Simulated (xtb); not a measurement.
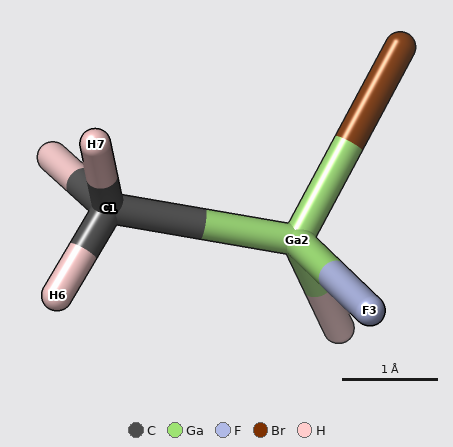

Fig. 1: The structure as given in the input (stick view, seen at a tilt; atoms are numbered from 1 in the order of the input). Sticks mark near contacts. Bond lengths as drawn: Br–Ga 2.34 Å, C–Ga 2.04 Å, C–H 1.10 to 1.26 Å, F–Ga 1.81 Å and Ga–H 1.57 Å.

# Energy and gradient calculation, with input and output: CH$_{4}$BrFGa (charge −1)

System: CH$_{4}$BrFGa, charge −1, SMILES [CH3][GaH-]([F])[Br].
Method: GFN0-xTB (xtb 6.7.1).

A bond length was changed on purpose from its optimised value.

## Input file (input.xyz)
```
8
start
C     -0.028633     1.088155    -0.024728
Ga     0.284107    -0.908445     0.245792
F      2.045427    -1.234035     0.491622
Br    -0.353383    -2.067245    -1.680798
H     -1.239690     1.377970    -0.220200
H      0.303127     1.680445     0.835172
H      0.526517     1.460655    -0.895638
H     -0.431913    -1.662065     1.427232
```

Run on 1 thread of Intel Xeon @ 2.50GHz (Skylake/Cascade Lake), 64 GiB of memory available, shared host.

Launched with:
```bash
xtb --chrg -1 --gfn 0 --grad -P 1 -- input.xyz | tee xtb.out
```

## Log
```
* xtb version 6.7.1
   ID    Z sym.   atoms
    1    6 C      1
    2   31 Ga     2
    3    9 F      3
    4   35 Br     4
    5    1 H      5-8

           -------------------------------------------------
          |                Calculation Setup                |
           -------------------------------------------------

          program call               : xtb --chrg -1 --gfn 0 --grad -P 1 -- input.xyz
          coordinate file            : input.xyz
          omp threads                :                     1

           -------------------------------------------------
          |                 G F N 0 - x T B                 |
           -------------------------------------------------

      * Hamiltonian:
        H0-scaling (s, p, d)           2.000000    2.486800    2.270000
        zeta-weighting                 1.000000
      * Dispersion:
        s8                             2.850000
        a1                             0.800000
        a2                             4.600000
        s9                             0.000000
      * Repulsion:
        kExp                           1.500000
        rExp                           1.000000
      * Coulomb:
        alpha                          0.000000
        third order                    atomic
        anisotropic                    false
      * Polar bond correction:
        rad-shift                      0.053700
        strength                      -0.012900
        en-exp                         3.484700
        en-scale                       0.509700

          ...................................................
          :                      SETUP                      :
          :.................................................:
          :  # basis functions                  36          :
          :  # atomic orbitals                  34          :
          :  # shells                           18          :
          :  # electrons                        26          :
          :  electronic temp.          300.0000000     K    :
          :  accuracy                    1.0000000          :
          :  -> integral cutoff          0.2500000E+02      :
          :  -> integral neglect         0.1000000E-07      :
          ...................................................
  Checking positiv definite overlap ...  done.

         #    Occupation            Energy/Eh            Energy/eV
      -------------------------------------------------------------
         1        2.0000           -0.8062308             -21.9387
       ...           ...                  ...                  ...
         7        2.0000           -0.4483312             -12.1997
         8        2.0000           -0.4429307             -12.0528
         9        2.0000           -0.4410492             -12.0016
        10        2.0000           -0.4349962             -11.8368
        11        2.0000           -0.4238123             -11.5325
        12        2.0000           -0.4219821             -11.4827
        13        2.0000           -0.4161680             -11.3245 (HOMO)
        14                         -0.1658556              -4.5132 (LUMO)
        15                         -0.1305977              -3.5537
        16                         -0.1274143              -3.4671
        17                         -0.1200771              -3.2675
        18                         -0.0824757              -2.2443
       ...                                ...                  ...
        34                          1.8256514              49.6785
      -------------------------------------------------------------
                  HL-Gap            0.2503125 Eh            6.8113 eV
             Fermi-level            0.0000000 Eh            0.0000 eV

 EHT (total)                   0 d,  0 h,  0 min,  0.003 sec
 EHT setup                      ...        0 min,  0.000 sec (  2.126%)
 Coordination number            ...        0 min,  0.000 sec (  1.059%)
 EEQ model density              ...        0 min,  0.000 sec (  1.157%)
 D4 Dispersion                  ...        0 min,  0.000 sec (  3.622%)
 Integral evaluation            ...        0 min,  0.001 sec ( 30.707%)
 Cholesky factorization         ...        0 min,  0.000 sec (  1.396%)
 Zeroth order Hamiltonian       ...        0 min,  0.000 sec ( 12.128%)
 Gradient calculation           ...        0 min,  0.001 sec ( 44.559%)

         :::::::::::::::::::::::::::::::::::::::::::::::::::::
         ::                     SUMMARY                     ::
         :::::::::::::::::::::::::::::::::::::::::::::::::::::
         :: total energy             -14.617251841805 Eh    ::
         :: gradient norm              0.073360539274 Eh/a0 ::
         :: HOMO-LUMO gap              6.811349602082 eV    ::
         ::.................................................::
         :: H0 energy                -13.443870257274 Eh    ::
         :: repulsion energy           0.051519682562 Eh    ::
         :: electrostat energy        -1.222842166844 Eh    ::
         :: -> Gsolv                   0.000000000000 Eh    ::
         ::    -> Gsasa                0.000000000000 Eh    ::
         ::    -> Gshift               0.000000000000 Eh    ::
         :: dispersion energy         -0.002059100248 Eh    ::
         :: short-range corr.         -0.000000000000 Eh    ::
         :: add. restraining           0.000000000000 Eh    ::
         :: total charge              -1.000000000000 e     ::
         :::::::::::::::::::::::::::::::::::::::::::::::::::::

           -------------------------------------------------
          |                Property Printout                |
           -------------------------------------------------

    * Orbital Energies and Occupations

         #    Occupation            Energy/Eh            Energy/eV
      -------------------------------------------------------------
         1        2.0000           -0.8062308             -21.9387
         2        2.0000           -0.7281127             -19.8130
         3        2.0000           -0.6133319             -16.6896
         4        2.0000           -0.5255261             -14.3003
         5        2.0000           -0.5186082             -14.1120
         6        2.0000           -0.5008558             -13.6290
         7        2.0000           -0.4483312             -12.1997
         8        2.0000           -0.4429307             -12.0528
         9        2.0000           -0.4410492             -12.0016
        10        2.0000           -0.4349962             -11.8368
        11        2.0000           -0.4238123             -11.5325
        12        2.0000           -0.4219821             -11.4827
        13        2.0000           -0.4161680             -11.3245 (HOMO)
        14                         -0.1658556              -4.5132 (LUMO)
        15                         -0.1305977              -3.5537
        16                         -0.1274143              -3.4671
        17                         -0.1200771              -3.2675
        18                         -0.0824757              -2.2443
        19                         -0.0718042              -1.9539
        20                         -0.0554762              -1.5096
        21                         -0.0488030              -1.3280
        22                         -0.0476108              -1.2956
        23                         -0.0026386              -0.0718
        24                          0.0007419               0.0202
       ...                                ...                  ...
        34                          1.8256514              49.6785
      -------------------------------------------------------------
                  HL-Gap            0.2503125 Eh            6.8113 eV
             Fermi-level            0.0000000 Eh            0.0000 eV

     #   Z          covCN         q      C6AA      α(0)
     1   6 C        3.529    -0.453    35.896     8.877
     2  31 Ga       3.256     0.429   242.603    34.109
     3   9 F        0.690    -0.346    12.915     4.141
     4  35 Br       0.814    -0.496   194.365    22.492
     5   1 H        0.829    -0.018     3.427     2.904
     6   1 H        0.924     0.009     2.906     2.666
     7   1 H        0.924     0.030     2.589     2.516
     8   1 H        0.899    -0.156     8.001     4.426

 Mol. C6AA /au·bohr⁶  :       2158.855012
 Mol. C8AA /au·bohr⁸  :     120075.227595
 Mol. α(0) /au        :         82.130767

Wiberg/Mayer (AO) data.
largest (>0.10) Wiberg bond orders for each atom

 ---------------------------------------------------------------------------
     #   Z sym  total        # sym  WBO       # sym  WBO       # sym  WBO
 ---------------------------------------------------------------------------
     1   6 C    3.655 --     6 H    0.961     7 H    0.958     5 H    0.936
                             2 Ga   0.744
     2  31 Ga   3.147 --     4 Br   0.819     8 H    0.814     1 C    0.744
                             3 F    0.662
     3   9 F    0.690 --     2 Ga   0.662
     4  35 Br   0.870 --     2 Ga   0.819
     5   1 H    0.979 --     1 C    0.936
     6   1 H    0.989 --     1 C    0.961
     7   1 H    0.987 --     1 C    0.958
     8   1 H    0.854 --     2 Ga   0.814
 ---------------------------------------------------------------------------

Topologies differ in total number of bonds
Writing topology from bond orders to xtbtopo.mol

 dipole moment from electron density (au)
     X       Y       Z
  -1.0059   2.7894   0.3944  total (Debye):    7.603

           -------------------------------------------------
          | TOTAL ENERGY              -14.617251841805 Eh   |
          | GRADIENT NORM               0.073360539274 Eh/α |
          | HOMO-LUMO GAP               6.811349602082 eV   |
           -------------------------------------------------

------------------------------------------------------------------------
------------------------------------------------------------------------
 total:
 *  cpu-time:     0 d,  0 h,  0 min,  0.014 sec
 * ratio c/w:     1.000 speedup
 SCF:
 *  cpu-time:     0 d,  0 h,  0 min,  0.003 sec
 * ratio c/w:     0.999 speedup
```

## Standard error
```
normal termination of xtb
```

## Key numbers

```tsv
quantity	value
outcome	converged
electrons treated	26
total energy	−14.617252 hartree
dispersion energy	−0.002059 hartree
basis functions	36
largest force	2.845 eV/Å
HOMO	−11.32 eV
LUMO	−4.51 eV
peak memory	0.07 GiB
```
